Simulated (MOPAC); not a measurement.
# C3H4BrF (SMILES FC/C=C\Br): PM6-D3H4

Aim: the vertical ionisation energy of C3H4BrF at PM6-D3H4, from 2 runs. 

The calculation is run with MOPAC 23.2.5.

13 further runs of the same task are left out: 1 that didn't finish, 12 set aside as unsound or not needed.

**1. The structure to begin with**

The species is C3H4BrF (9 atoms), meant as a singlet with charge 0. SMILES: `FC/C=C\Br`. Geometry: optimised at PM6-D3H4. This is one conformer, not always the lowest.

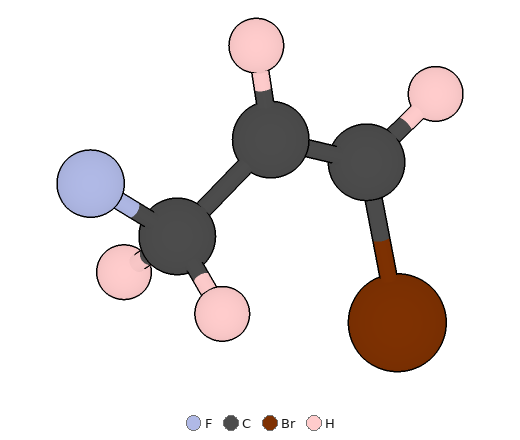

Viewed from a chosen angle; fluorine light blue, carbon dark grey, bromine brown, hydrogen pink.

**2. The harmonic vibrations at PM6-D3H4**

run.mop reads:

```
PM6-D3H4 FORCE THERMO CHARGE=0 THREADS=1 AUX(PRECISION=6)
C3H4BrF frequencies

F     -1.303975 1     0.662598 1    -1.710333 1
C     -0.362584 1     0.758797 1    -0.714768 1
C     -0.082725 1    -0.603664 1    -0.161456 1
C      0.788297 1    -0.837475 1     0.815600 1
Br     1.801785 1     0.547146 1     1.643644 1
H      0.549265 1     1.202565 1    -1.187605 1
H     -0.798202 1     1.433796 1     0.064068 1
H     -0.647501 1    -1.431033 1    -0.612710 1
H      1.010612 1    -1.813976 1     1.235868 1
```

Started as:

```
$ mopac run.mop
```

run.out, cut to the lines that bear on the results:

```text
MOPAC v23.2.5
PM6-D3H4 CALCULATION RESULTS
[...]
           Empirical Formula: C3 H4 F Br  =     9 atoms
      MOLECULAR POINT GROUP   :   Cs
[...]
 DIPOLE           X         Y         Z       TOTAL
 POINT-CHG.     0.110     0.890    -0.005     0.896
 HYBRID         0.187    -0.293     0.001     0.348
 SUM            0.297     0.597    -0.004     0.667
          GRADIENT NORM =   0.09688
[...]
          ZERO POINT ENERGY      37.700 KCAL/MOL
[...]
 FREQUENCY            69.03         F 1 -- C 2         +28.4% (849.3%)      0.0%
[...]
 FREQUENCY           132.49         C 2 -- C 3         +18.5% (385.2%)      0.1%
[...]
 FREQUENCY          2617.46         C 2 -- H 7         +49.1% ( 73.1%)     98.3%
[...]
 FREQUENCY          2713.81         C 3 -- H 8         +57.0% ( 76.9%)     99.8%
[...]
 FREQUENCY          2733.92         C 2 -- H 7         +44.5% ( 65.1%)     97.5%
[...]
 FREQUENCY          2754.87         C 4 -- H 9         +56.7% ( 79.6%)     98.5%
[...]
   TEMP. (K)   PARTITION FUNCTION   H.O.F.    ENTHALPY  HEAT CAPACITY ENTROPY
                                   KCAL/MOL   CAL/MOLE    CAL/K/MOL  CAL/K/MOL
 298.00  VIB.     0.1404D+02                  1791.1789    12.2165    11.2612
         ROT.     0.2275D+06                   888.2803     2.9808    27.4931
         INT.     0.3195D+07                  2679.4592    15.1973    38.7543
         TRA.     0.1584D+28                  1480.4672     4.9680    40.6967
         TOT.                      -35.705    4159.9264    20.1653    79.4510
 200.00  VIB.     0.5212D+01                   803.1523     8.0008     7.2966
         ROT.     0.1251D+06                   596.1613     2.9808    26.3044
[...]
           FORCE CONSTANT IN CARTESIAN COORDINATES (Millidynes/A)
    ATOM   CHEMICAL       X               Y               Z
   NUMBER   SYMBOL  FORCE CONSTANT  FORCE CONSTANT  FORCE CONSTANT
      1       F        6.899960        0.707679        0.589959
      2       C        8.154013        7.167770        6.050424
      3       C       21.534215        8.308632        2.319814
      4       C       20.183664        6.224061        1.501545
      5      Br        2.083099        1.641235        0.118956
      6       H        1.033346        1.490387        2.918710
      7       H        1.039348        1.498292        2.904802
      8       H        2.509838        2.473682        0.336021
      9       H        1.255711        3.654855        0.332106
[...]
 * JOB ENDED NORMALLY *
[...]
```

It took 0.18 s on 1 thread of Intel Xeon Platinum 8488C (Sapphire Rapids), shared host.

**3. The doublet cation: a single-point energy at PM6-D3H4**

input.mop reads:

```
DISP 1SCF CHARGE=1 PM6-D3H4 AUX(PRECISION=6) T=10M THREADS=1


F     -1.303975 +1     0.662598 +1    -1.710333 +1
C     -0.362584 +1     0.758797 +1    -0.714768 +1
C     -0.082725 +1    -0.603664 +1    -0.161456 +1
C      0.788297 +1    -0.837475 +1     0.815600 +1
Br     1.801785 +1     0.547146 +1     1.643644 +1
H      0.549265 +1     1.202565 +1    -1.187605 +1
H     -0.798202 +1     1.433796 +1     0.064068 +1
H     -0.647501 +1    -1.431033 +1    -0.612710 +1
H      1.010612 +1    -1.813976 +1     1.235868 +1
```

Started as:

```
$ mopac input.mop
```

input.out, cut to the lines that bear on the results:

```text
MOPAC v23.2.5
PM6-D3H4 CALCULATION RESULTS
[...]
           Empirical Formula: C3 H4 F Br  =     9 atoms
      MOLECULAR POINT GROUP   :   Cs
[...]
     SCF FIELD WAS ACHIEVED
[...]
                              SUM =        194.19840 KCAL/MOL = FINAL HEAT OF FORMATION
          TOTAL ENERGY            =      -1110.57298 EV
          ELECTRONIC ENERGY       =      -3161.72656 EV
          CORE-CORE REPULSION     =       2051.15358 EV
          COSMO AREA              =        122.82 SQUARE ANGSTROMS
          COSMO VOLUME            =        110.89 CUBIC ANGSTROMS
          IONIZATION POTENTIAL    =         16.704209 EV
          ALPHA SOMO LUMO (EV)    =        -16.704 -6.527
          BETA  SOMO LUMO (EV)    =        -16.791 -9.673
          NO. OF ALPHA ELECTRONS  =         15
          NO. OF BETA  ELECTRONS  =         14
          MOLECULAR WEIGHT        =        138.9670         POINT GROUP:  Cs
[...]
              NET ATOMIC CHARGES AND DIPOLE CONTRIBUTIONS
  ATOM NO.   TYPE          CHARGE      No. of ELECS.   s-Pop       p-Pop       d-Pop
    1          F          -0.079269        7.0793     1.97549     5.10378
    2          C          -0.185197        4.1852     1.13673     3.04847
    3          C           0.114111        3.8859     1.15982     2.72607
    4          C          -0.097995        4.0980     1.15452     2.94348
    5         Br           0.361888        6.6381     1.98489     4.64451     0.00871
    6          H           0.215095        0.7849     0.78491
    7          H           0.215182        0.7848     0.78482
    8          H           0.220402        0.7796     0.77960
    9          H           0.235783        0.7642     0.76422
 DIPOLE           X         Y         Z       TOTAL
 POINT-CHG.    -0.530    -2.400    -0.112     2.460
 HYBRID         0.290     0.311     0.252     0.494
 SUM           -0.240    -2.088     0.140     2.107
[...]
                    (S**2)  =    0.761239
[...]
 * JOB ENDED NORMALLY *
[...]
```

It took 0.06 s on 1 thread of Intel Xeon Platinum 8488C (Sapphire Rapids), shared host.

**4. Results**

Level: PM6-D3H4.

| quantity | value |
| --- | --- |
| run 2, PM6-D3H4: heat of formation | -35.7 kcal/mol |
| run 2, PM6-D3H4: lowest harmonic wavenumber | 69 cm⁻¹ |
| run 2, PM6-D3H4: highest harmonic wavenumber | 2755 cm⁻¹ |
| run 2, PM6-D3H4: zero-point energy | 157.7 kJ/mol |
| doublet cation: total energy | -40.81280 Eh |
| doublet cation: HOMO energy (over α and β) | -16.70 eV |
| doublet cation: LUMO energy (over α and β) | -9.67 eV |
| doublet cation: dispersion energy | -2.53 kJ/mol |
| doublet cation: heat of formation | 194.2 kcal/mol |
| doublet cation: ⟨S²⟩ | 0.761 |
| vertical ionisation energy (to the doublet cation) | 9.970 eV |

Removing an electron at fixed nuclei costs 9.97 eV (962 kJ/mol). All 21 modes (run 2, PM6-D3H4) are real, so the shape is a minimum at this level.
